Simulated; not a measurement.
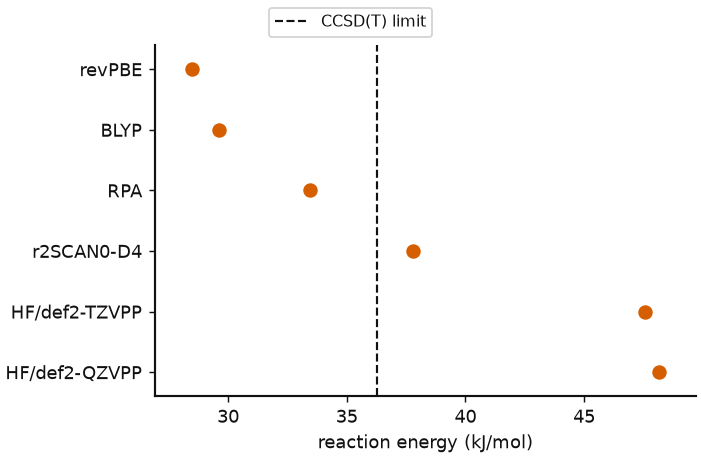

Electronic reaction energy of C₅H₆O (Cc1ccco1) + HBr (Br) → C₄H₃BrO (Brc1ccco1) + CH₄ (C) (SMILES in brackets) at several levels (functionals in def2-TZVPP unless a basis is named), isolated molecules at PBE0-D4 triple-zeta geometries, minima by their frequencies, no zero-point or thermal terms. The line is frozen-core CCSD(T) at the basis limit (MP2 extrapolated from triple and quadruple zeta, plus CCSD(T) less MP2 in a smaller set). RPA holds a correlation term that converges slowly with the basis, so part of the distance to the limit is basis error. No dispersion term is added to revPBE and BLYP.

Q: What do zero-point energy and temperature add?

A: Zero-point change 2.9 kJ/mol; at 298.15 K and 1 bar the CCSD(T) limit plus thermal terms gives an enthalpy of reaction of 39.5 and a free energy of 40.9 kJ/mol (harmonic PBE0-D4 modes, ideal gas).

Q: What range do the values span, the line included?

A: From 28.5 kJ/mol (revPBE) to 48.1 kJ/mol (HF/def2-QZVPP).

Caveats: no scalar relativity up to krypton; outer-core shells are correlated without core-valence functions, which makes the correlated values less sure.
